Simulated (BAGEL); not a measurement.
# C6H12 (2,3-dimethyl-1-butene): HF/3-21G (density fitting with cc-pvqz-jkfit)

What is the vertical ionisation energy of C6H12 (2,3-dimethyl-1-butene) at HF/3-21G (density fitting with cc-pvqz-jkfit)? 

The calculation is run with BAGEL 1.2.2.

2 further runs of the same task are left out: 2 set aside as unsound or not needed.

### Step 1. Starting point

The species is C6H12 (18 atoms), meant as a singlet with charge 0. As SMILES, `C=C(C)C(C)C`. The shape is that of a PBE0-D4/def2-TZVP optimisation. This is one conformer, not always the lowest.

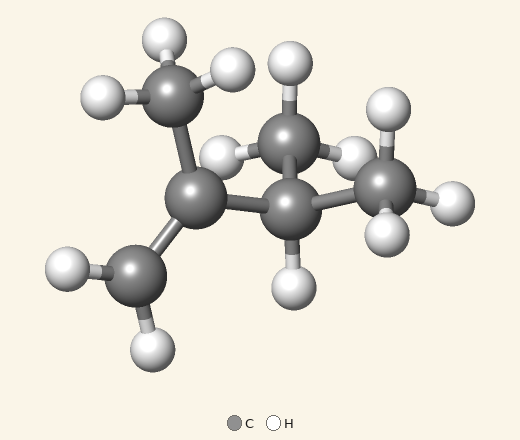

The structure, seen from a chosen angle (carbon grey, hydrogen white).

### Step 2. A single-point energy at HF/3-21G (density fitting with cc-pvqz-jkfit)

Contents of input.json:

```json
{ "bagel": [

{
  "title": "molecule",
  "basis": "3-21g",
  "df_basis": "cc-pvqz-jkfit",
  "angstrom": true,
  "geometry": [
    { "atom": "C", "xyz": [      -0.854110,      -1.757680,       0.913020 ] },
    { "atom": "C", "xyz": [      -0.088500,      -0.734200,       0.547270 ] },
    { "atom": "C", "xyz": [       1.251990,      -0.501070,       1.172330 ] },
    { "atom": "C", "xyz": [      -0.547120,       0.233270,      -0.517220 ] },
    { "atom": "C", "xyz": [       0.365410,       0.208360,      -1.740940 ] },
    { "atom": "C", "xyz": [      -0.683690,       1.654350,       0.023340 ] },
    { "atom": "H", "xyz": [      -1.825860,      -1.925650,       0.460570 ] },
    { "atom": "H", "xyz": [      -0.536660,      -2.461240,       1.675310 ] },
    { "atom": "H", "xyz": [       1.298630,       0.475830,       1.662710 ] },
    { "atom": "H", "xyz": [       2.049800,      -0.516180,       0.423850 ] },
    { "atom": "H", "xyz": [       1.474320,      -1.264540,       1.918470 ] },
    { "atom": "H", "xyz": [      -1.540990,      -0.099640,      -0.835970 ] },
    { "atom": "H", "xyz": [      -0.040770,       0.843910,      -2.531990 ] },
    { "atom": "H", "xyz": [       0.469000,      -0.804210,      -2.137250 ] },
    { "atom": "H", "xyz": [       1.364340,       0.583160,      -1.502310 ] },
    { "atom": "H", "xyz": [      -1.333150,       1.684020,       0.901120 ] },
    { "atom": "H", "xyz": [       0.287550,       2.069250,       0.305800 ] },
    { "atom": "H", "xyz": [      -1.110220,       2.312250,      -0.738120 ] }
  ]
},

{
  "title": "hf"
},

{
  "title": "print",
  "file": "orbitals.molden",
  "orbitals": true
}

]}
```

On the command line:

```sh
$ BAGEL_NUM_THREADS=1 BAGEL input.json > input.out
```

Standard output:

```text
* using 1 threads per process

  ===============================================================
  ===============================================================

  *** Geometry ***

  { "atom" : "C", "xyz" : [     -1.614034,     -3.321534,      1.725358 ] },
  { "atom" : "C", "xyz" : [     -0.167241,     -1.387437,      1.034190 ] },
  { "atom" : "C", "xyz" : [      2.365918,     -0.946885,      2.215383 ] },
  { "atom" : "C", "xyz" : [     -1.033907,      0.440816,     -0.977404 ] },
  { "atom" : "C", "xyz" : [      0.690525,      0.393743,     -3.289900 ] },
  { "atom" : "C", "xyz" : [     -1.291987,      3.126268,      0.044106 ] },
  { "atom" : "H", "xyz" : [     -3.450375,     -3.638951,      0.870351 ] },
  { "atom" : "H", "xyz" : [     -1.014140,     -4.651070,      3.165877 ] },
  { "atom" : "H", "xyz" : [      2.454055,      0.899188,      3.142067 ] },
  { "atom" : "H", "xyz" : [      3.873561,     -0.975439,      0.800960 ] },
  { "atom" : "H", "xyz" : [      2.786061,     -2.389634,      3.625383 ] },
  { "atom" : "H", "xyz" : [     -2.912049,     -0.188292,     -1.579754 ] },
  { "atom" : "H", "xyz" : [     -0.077044,      1.594759,     -4.784768 ] },
  { "atom" : "H", "xyz" : [      0.886282,     -1.519737,     -4.038817 ] },
  { "atom" : "H", "xyz" : [      2.578229,      1.102013,     -2.838954 ] },
  { "atom" : "H", "xyz" : [     -2.519288,      3.182337,      1.702870 ] },
  { "atom" : "H", "xyz" : [      0.543391,      3.910316,      0.577878 ] },
  { "atom" : "H", "xyz" : [     -2.098012,      4.369519,     -1.394845 ] },

  Number of auxiliary basis functions:     1248

  Since a DF basis is specified, we compute 2- and 3-index integrals:
    o Being stored without compression. Storage requirement is 0.061 GB

  Number of basis functions:       78
  Number of electrons      :       48

    * METHOD: MOLECULE                             1.68

  *** RHF ***

  === Nuclear Repulsion ===
   244.8820938951

      * DIIS with orbital gradients will be used.

  === RHF iteration (3-21g) ===
      0       -232.76429787          0.01501669           0.19
      1       -232.87324758          0.00372012           0.19
      2       -232.88224599          0.00129087           0.20
      3       -232.88314244          0.00014471           0.20
      4       -232.88315877          0.00006800           0.19
      5       -232.88316210          0.00001281           0.20
      6       -232.88316234          0.00000620           0.26
      7       -232.88316239          0.00000242           0.21
      8       -232.88316240          0.00000037           0.20
      9       -232.88316240          0.00000010           0.19
     10       -232.88316240          0.00000003           0.19
     11       -232.88316240          0.00000001           0.19
     12       -232.88316240          0.00000000           0.23
    * SCF iteration converged.

    * Permanent dipole moment:
           (   -0.092134,    -0.142260,     0.059336) a.u.

    * METHOD: HF                                   3.03

    * METHOD: PRINT                                0.01

  ===============================================================
```

It took 5.1 s on 1 thread of Intel Xeon 6975P-C (Granite Rapids), shared host; peak memory 0.27 GiB.

### Step 3. The doublet cation at the same level

Contents of hf.json:

```json
{ "bagel" : [

{
  "title" : "molecule",
  "basis" : "3-21g",
  "df_basis" : "cc-pvqz-jkfit",
  "angstrom" : true,
  "geometry" : [
    { "atom" : "C", "xyz" : [      -0.854110,      -1.757680,       0.913020 ] },
    { "atom" : "C", "xyz" : [      -0.088500,      -0.734200,       0.547270 ] },
    { "atom" : "C", "xyz" : [       1.251990,      -0.501070,       1.172330 ] },
    { "atom" : "C", "xyz" : [      -0.547120,       0.233270,      -0.517220 ] },
    { "atom" : "C", "xyz" : [       0.365410,       0.208360,      -1.740940 ] },
    { "atom" : "C", "xyz" : [      -0.683690,       1.654350,       0.023340 ] },
    { "atom" : "H", "xyz" : [      -1.825860,      -1.925650,       0.460570 ] },
    { "atom" : "H", "xyz" : [      -0.536660,      -2.461240,       1.675310 ] },
    { "atom" : "H", "xyz" : [       1.298630,       0.475830,       1.662710 ] },
    { "atom" : "H", "xyz" : [       2.049800,      -0.516180,       0.423850 ] },
    { "atom" : "H", "xyz" : [       1.474320,      -1.264540,       1.918470 ] },
    { "atom" : "H", "xyz" : [      -1.540990,      -0.099640,      -0.835970 ] },
    { "atom" : "H", "xyz" : [      -0.040770,       0.843910,      -2.531990 ] },
    { "atom" : "H", "xyz" : [       0.469000,      -0.804210,      -2.137250 ] },
    { "atom" : "H", "xyz" : [       1.364340,       0.583160,      -1.502310 ] },
    { "atom" : "H", "xyz" : [      -1.333150,       1.684020,       0.901120 ] },
    { "atom" : "H", "xyz" : [       0.287550,       2.069250,       0.305800 ] },
    { "atom" : "H", "xyz" : [      -1.110220,       2.312250,      -0.738120 ] }
  ]
},

{ "title" : "uhf", "charge" : 1, "nopen" : 1 },

{ "title" : "print", "file" : "orbitals.molden", "orbitals" : true }

]}
```

On the command line:

```sh
$ BAGEL_NUM_THREADS=1 BAGEL hf.json > hf.out
```

Standard output:

```text
* using 1 threads per process

  ===============================================================
  ===============================================================

  *** Geometry ***

  { "atom" : "C", "xyz" : [     -1.614034,     -3.321534,      1.725358 ] },
  { "atom" : "C", "xyz" : [     -0.167241,     -1.387437,      1.034190 ] },
  { "atom" : "C", "xyz" : [      2.365918,     -0.946885,      2.215383 ] },
  { "atom" : "C", "xyz" : [     -1.033907,      0.440816,     -0.977404 ] },
  { "atom" : "C", "xyz" : [      0.690525,      0.393743,     -3.289900 ] },
  { "atom" : "C", "xyz" : [     -1.291987,      3.126268,      0.044106 ] },
  { "atom" : "H", "xyz" : [     -3.450375,     -3.638951,      0.870351 ] },
  { "atom" : "H", "xyz" : [     -1.014140,     -4.651070,      3.165877 ] },
  { "atom" : "H", "xyz" : [      2.454055,      0.899188,      3.142067 ] },
  { "atom" : "H", "xyz" : [      3.873561,     -0.975439,      0.800960 ] },
  { "atom" : "H", "xyz" : [      2.786061,     -2.389634,      3.625383 ] },
  { "atom" : "H", "xyz" : [     -2.912049,     -0.188292,     -1.579754 ] },
  { "atom" : "H", "xyz" : [     -0.077044,      1.594759,     -4.784768 ] },
  { "atom" : "H", "xyz" : [      0.886282,     -1.519737,     -4.038817 ] },
  { "atom" : "H", "xyz" : [      2.578229,      1.102013,     -2.838954 ] },
  { "atom" : "H", "xyz" : [     -2.519288,      3.182337,      1.702870 ] },
  { "atom" : "H", "xyz" : [      0.543391,      3.910316,      0.577878 ] },
  { "atom" : "H", "xyz" : [     -2.098012,      4.369519,     -1.394845 ] },

  Number of auxiliary basis functions:     1248

  Since a DF basis is specified, we compute 2- and 3-index integrals:
    o Being stored without compression. Storage requirement is 0.061 GB

  Number of basis functions:       78
  Number of electrons      :       48

    * METHOD: MOLECULE                             1.94

  *** Open-shell HF ***

  === Nuclear Repulsion ===
   244.8820938951

      * DIIS with orbital gradients will be used.

  === UHF iteration (3-21g) ===
      0       -232.47228058          0.02726835           0.46
      1       -232.57849806          0.00796246           0.56
      2       -232.58923262          0.00356970           0.51
      3       -232.59127806          0.00108508           0.39
      4       -232.59187866          0.00035931           0.39
      5       -232.59199297          0.00011690           0.39
      6       -232.59200638          0.00004913           0.39
      7       -232.59200988          0.00002896           0.42
      8       -232.59201176          0.00000758           0.49
      9       -232.59201187          0.00000413           0.47
     10       -232.59201191          0.00000135           0.40
     11       -232.59201191          0.00000047           0.39
     12       -232.59201192          0.00000018           0.39
     13       -232.59201192          0.00000008           0.41
     14       -232.59201192          0.00000003           0.40
     15       -232.59201192          0.00000001           0.41
    * SCF iteration converged.

    * S^2 (UHF) is 0.7548

    * Permanent dipole moment:
           (    0.226561,     1.147465,    -0.797911) a.u.

    * METHOD: UHF                                  7.27

    * METHOD: PRINT                                0.01

  ===============================================================
```

It took 9.6 s on 1 thread of Intel Xeon 6975P-C (Granite Rapids), shared host; peak memory 0.27 GiB.

### Step 4. What came out

At HF/3-21G (density fitting with cc-pvqz-jkfit):

```
                                          quantity          value
                       singlet C6H12: total energy  -232.88316 Eh
                      singlet C6H12: dipole moment         0.46 D
                        singlet C6H12: HOMO energy       -9.34 eV
                        singlet C6H12: LUMO energy        5.27 eV
                      singlet C6H12: HOMO–LUMO gap       14.61 eV
                      doublet cation: total energy  -232.59201 Eh
                              doublet cation: ⟨S²⟩          0.755
vertical ionisation energy (to the doublet cation)       7.923 eV
```

In words: Removing an electron at fixed nuclei costs 7.92 eV (183 kcal/mol). The negative HOMO energy of the first species, 9.34 eV, lies 1.42 eV above that difference.
